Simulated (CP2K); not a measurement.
# PBE/def2-TZVP run of GeH4 (germane)

What is the vertical ionisation energy of GeH4 (germane) at PBE/def2-TZVP? 

Program for the calculation: CP2K 2026.2.

2 further runs of the same task are left out: 2 that didn't finish.

## Step 1: Starting point

The species is GeH4 (5 atoms), meant as a singlet with charge 0. SMILES: `[GeH4]`. Geometry: relaxed at PBE0-D4/def2-TZVP.

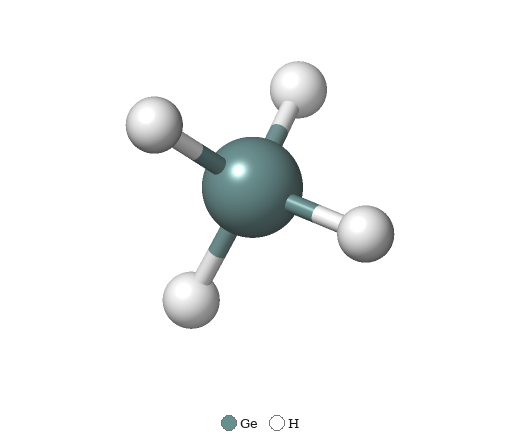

Viewed from a chosen angle; germanium teal, hydrogen white.

## Step 2: The energy at PBE/def2-TZVP

The input, molecule.xyz:

```xyz
5

Ge     0.000100     0.000100     0.000000
H      1.148100    -0.756300     0.680600
H     -1.238800    -0.030000     0.904200
H     -0.329200    -0.669100    -1.340600
H      0.419800     1.455400    -0.244100
```

The input, gas.inp:

```
&GLOBAL
 PROJECT_NAME gas
 RUN_TYPE ENERGY
 PRINT_LEVEL MEDIUM
&END

&FORCE_EVAL
 METHOD Quickstep
 &DFT
  BASIS_SET_FILE_NAME ./def2_tzvp.basis
  POTENTIAL_FILE_NAME POTENTIAL
  CHARGE 0
  MULTIPLICITY 1
  &QS
   METHOD GAPW
   EPS_DEFAULT 1.0E-10
  &END
  # real-space grids
  &MGRID
   CUTOFF 280
   REL_CUTOFF 50
   NGRIDS 4
  &END
  # cluster boundary conditions
  &POISSON
   PERIODIC NONE
   POISSON_SOLVER MULTIPOLE
  &END
  &SCF
   SCF_GUESS ATOMIC
   EPS_SCF 1.0E-07
   MAX_SCF 100
   ADDED_MOS 10
   &DIAGONALIZATION
    ALGORITHM STANDARD
   &END
   &MIXING
    METHOD DIRECT_P_MIXING
    ALPHA 0.4
   &END
  &END
  # functional
  &XC
   &XC_FUNCTIONAL
    &GGA_X_PBE
    &END
    &GGA_C_PBE
    &END
   &END
  &END
  # extra output
  &PRINT
   &MOMENTS
    PERIODIC F
    REFERENCE COM
    MAX_MOMENT 1
   &END
   &MO ON
    ENERGIES T
    OCCUPATION_NUMBERS T
    NDIGITS 6
    &EACH
     QS_SCF 0
    &END
    ADD_LAST NUMERIC
   &END
   &LOWDIN ON
   &END
   &HIRSHFELD OFF
   &END
  &END
 &END
 # structure
 &SUBSYS
  # box in angstrom
  &CELL
   ABC [angstrom] 9.4 9.2 9.2
   PERIODIC NONE
  &END
  &TOPOLOGY
   COORD_FILE_NAME molecule.xyz
   COORD_FILE_FORMAT XYZ
   &CENTER_COORDINATES
   &END
  &END
  &KIND Ge
   BASIS_SET def2-TZVP
   POTENTIAL ALL
   LEBEDEV_GRID 194
   RADIAL_GRID 100
  &END
  &KIND H
   BASIS_SET def2-TZVP
   POTENTIAL ALL
   LEBEDEV_GRID 194
   RADIAL_GRID 100
  &END
 &END
&END
```

Started as:

```
$ OMP_NUM_THREADS=1 cp2k.psmp -i gas.inp -o gas.out
```

Output:

```text
CP2K| version string:                                       CP2K version 2026.2
[...]
 GLOBAL| Method name                                                        CP2K
[...]
 GLOBAL| Run type                                                         ENERGY
[...]
 DFT| Spin restricted Kohn-Sham (RKS) calculation                            RKS
 DFT| Multiplicity                                                             1
[...]
 DFT| Charge                                                                   0
[...]
 FUNCTIONAL| GGA_X_PBE:
[...]
 FUNCTIONAL| GGA_C_PBE:
[...]
 QS| Method:                                                                GAPW
[...]
 QS| Density cutoff [a.u.]:                                                140.0
[...]
 QS| Relative density cutoff [a.u.]:                                        25.0
[...]
                             - Atoms:                                          5
[...]
                             - Spherical basis functions:                     72
[...]
 Number of electrons:                                                         36
[...]
     1 P_Mix/Diag. 0.40E+00    0.9     0.36242597     -2079.1129608032 -2.08E+03
[...]
    13 DIIS/Diag.  0.16E-07    0.9     2.8105E-09     -2079.0600549181  0.00E+00
  *** SCF run converged in    13 steps ***
[...]
  Overlap energy of the core charge distribution:               0.00002117152383
  Self energy of the core charge distribution:               -540.57720468075763
  Core Hamiltonian energy:                                  -1702.00191543451456
  Hartree energy:                                              93.34449784897113
  Exchange-correlation energy:                                -12.54596647241483
[...]
                     Mulliken Population Analysis
 #  Atom  Element  Kind  Atomic population                           Net charge
       1     Ge       1         31.965102                              0.034898
       2     H        2          1.008992                             -0.008992
       3     H        2          1.008799                             -0.008799
       4     H        2          1.008684                             -0.008684
       5     H        2          1.008423                             -0.008423
 # Total charge                             36.000000                 -0.000000
[...]
  Dipole moment [Debye]
    X= -0.1354436E-03 Y=  0.4287463E-02 Z= -0.2488727E-02  Total=      0.0049593
 ENERGY| Total FORCE_EVAL ( QS ) energy [hartree]          -2079.060054918149490
[...]
```

It took 12 s on 1 thread of Arm Neoverse V1, shared host; peak memory 0.51 GiB.

## Step 3: The doublet cation

The input, molecule.inp:

```
&GLOBAL
 PROJECT molecule
 RUN_TYPE ENERGY
 PRINT_LEVEL MEDIUM
&END GLOBAL

&FORCE_EVAL
 METHOD QS
 &DFT
  BASIS_SET_FILE_NAME ./def2_tzvp.basis
  POTENTIAL_FILE_NAME POTENTIAL
  CHARGE 1
  MULTIPLICITY 2
  SPIN_POLARIZED T
  &QS
   METHOD GAPW
   EPS_DEFAULT 1.0E-10
  &END QS
  # plane-wave cutoff in Ry
  &MGRID
   CUTOFF 280
   REL_CUTOFF 50
   NGRIDS 4
  &END MGRID
  &POISSON
   PERIODIC NONE
   POISSON_SOLVER MULTIPOLE
  &END POISSON
  # self-consistent field
  &SCF
   SCF_GUESS ATOMIC
   EPS_SCF 1.0E-06
   MAX_SCF 30
   &OT
    MINIMIZER CG
    PRECONDITIONER FULL_ALL
   &END OT
   &OUTER_SCF
    EPS_SCF 1.0E-06
    MAX_SCF 5
   &END OUTER_SCF
  &END SCF
  &XC
   &XC_FUNCTIONAL
    &GGA_X_PBE
    &END GGA_X_PBE
    &GGA_C_PBE
    &END GGA_C_PBE
   &END XC_FUNCTIONAL
  &END XC
  # extra output
  &PRINT
   &MOMENTS
    PERIODIC F
    REFERENCE COM
    MAX_MOMENT 1
   &END MOMENTS
   &MO_CUBES
    NLUMO 3
    NHOMO -1
    WRITE_CUBE F
   &END MO_CUBES
   &LOWDIN ON
   &END LOWDIN
   &HIRSHFELD OFF
   &END HIRSHFELD
  &END PRINT
 &END DFT
 &SUBSYS
  &CELL
   ABC 9.4 9.2 9.2
   PERIODIC NONE
  &END CELL
  &COORD
   Ge     0.000100     0.000100     0.000000
   H      1.148100    -0.756300     0.680600
   H     -1.238800    -0.030000     0.904200
   H     -0.329200    -0.669100    -1.340600
   H      0.419800     1.455400    -0.244100
  &END COORD
  &TOPOLOGY
   &CENTER_COORDINATES
   &END CENTER_COORDINATES
  &END TOPOLOGY
  &KIND Ge
   BASIS_SET def2-TZVP
   POTENTIAL ALL
   LEBEDEV_GRID 194
   RADIAL_GRID 100
  &END KIND
  &KIND H
   BASIS_SET def2-TZVP
   POTENTIAL ALL
   LEBEDEV_GRID 194
   RADIAL_GRID 100
  &END KIND
 &END SUBSYS
&END FORCE_EVAL
```

Started as:

```
$ OMP_NUM_THREADS=1 cp2k.psmp molecule.inp > molecule.out
```

Output, shortened:

```text
CP2K| version string:                                       CP2K version 2026.2
[...]
 GLOBAL| Method name                                                        CP2K
[...]
 GLOBAL| Run type                                                         ENERGY
[...]
 DFT| Spin unrestricted (spin-polarized) Kohn-Sham calculation               UKS
 DFT| Multiplicity                                                             2
[...]
 DFT| Charge                                                                   1
[...]
 FUNCTIONAL| GGA_X_PBE:
[...]
 FUNCTIONAL| GGA_C_PBE:
[...]
 QS| Method:                                                                GAPW
[...]
 QS| Density cutoff [a.u.]:                                                140.0
[...]
 QS| Relative density cutoff [a.u.]:                                        25.0
[...]
                             - Atoms:                                          5
[...]
                             - Spherical basis functions:                     72
[...]
 Number of electrons:                                                         18
[...]
     1 OT CG       0.15E+00    1.6     0.45037668     -1973.0496474675 -1.97E+03
[...]
    16 OT CG       0.23E+00    1.6     0.00000068     -2078.6225668617  3.77E-11
  *** SCF run converged in    16 steps ***
[...]
  Overlap energy of the core charge distribution:               0.00002117152383
  Self energy of the core charge distribution:               -540.57720468075763
  Core Hamiltonian energy:                                  -1702.20543050881088
  Hartree energy:                                              93.68808762865282
  Exchange-correlation energy:                                -12.25521357424458
[...]
                     Mulliken Population Analysis
 #  Atom  Element  Kind  Atomic population (alpha,beta) Net charge  Spin moment
       1     Ge       1        16.070002    15.705478     0.224520     0.364524
       2     H        2         0.482153     0.323869     0.193977     0.158284
       3     H        2         0.482413     0.323687     0.193900     0.158727
       4     H        2         0.482549     0.323539     0.193912     0.159010
       5     H        2         0.482882     0.323427     0.193691     0.159455
[...]
  Dipole moment [Debye]
    X= -0.3023362E-03 Y=  0.6017040E-02 Z= -0.6151645E-02  Total=      0.0086104
[...]
 HOMO - LUMO gap [eV] :    0.099899
 ENERGY| Total FORCE_EVAL ( QS ) energy [hartree]          -2078.622566861729865
[...]
```

It took 1.9 min on 1 thread of Arm Neoverse V1, shared host; peak memory 0.62 GiB.

## Step 4: Summary of results

At PBE/def2-TZVP:

| quantity | value |
| --- | --- |
| singlet GeH4: total energy | -2079.06005 Eh |
| singlet GeH4: dipole moment | 0.00 D |
| singlet GeH4: HOMO energy | -8.35 eV |
| singlet GeH4: LUMO energy | 0.20 eV |
| singlet GeH4: HOMO–LUMO gap | 8.55 eV |
| doublet cation: total energy | -2078.62257 Eh |
| doublet cation: HOMO energy (highest over α and β) | -15.60 eV |
| doublet cation: LUMO energy (lowest over α and β) | -15.50 eV |
| doublet cation: ⟨S²⟩ | 0.754 |
| vertical ionisation energy (to the doublet cation) | 11.905 eV |

In words: The vertical ionisation energy comes to 11.90 eV (275 kcal/mol). −ε(HOMO) before ionisation, 8.35 eV, is 3.56 eV below this ionisation energy.
